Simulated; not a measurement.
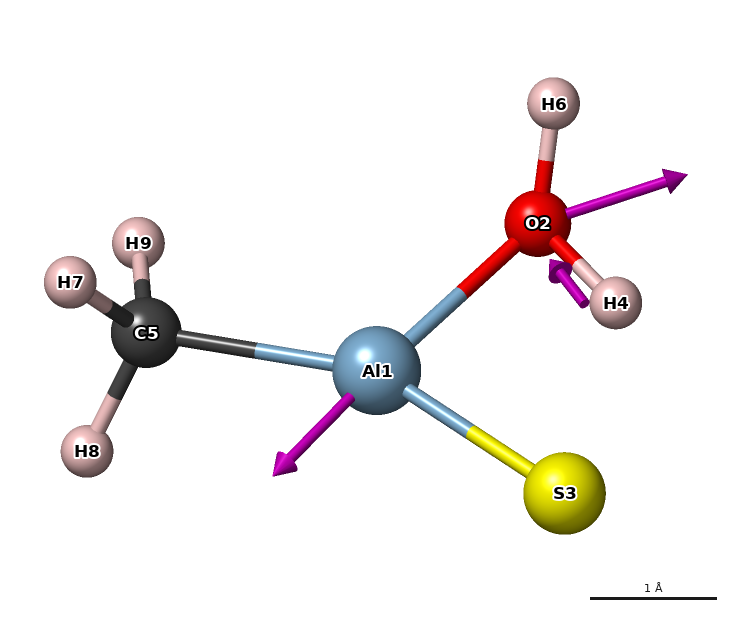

Arrows show the forces on the atoms, 2 Å of arrow for 1 eV/Å; forces under a tenth of the largest aren't drawn. Level of theory: PBE0-D4/def2-SVP.

> Which bond do the forces act along most?

Al1–O2, now 1.864 Å: the forces push its atoms apart, so a first step downhill lengthens it.

List the force components in the frame of the picture (x right, y up, z towards the viewer), in eV/Å.

```tsv
atom	Fx	Fy	Fz
Al1	−0.31	−0.32	0.19
O2	0.48	0.16	−0.02
S3	−0.02	−0.03	0.02
H4	−0.14	0.18	−0.18
C5	−0.01	0.00	−0.01
H6	0.00	0.01	0.00
H7	0.00	0.00	0.00
H8	0.00	0.01	0.00
H9	0.00	−0.01	0.00
```

Run time: the PBE0-D4/def2-SVP run behind this (9 atoms in its input) took 37 s (wall time) on 4 threads of Intel Xeon Platinum 8488C. The host was shared with other jobs. The program was a development build.
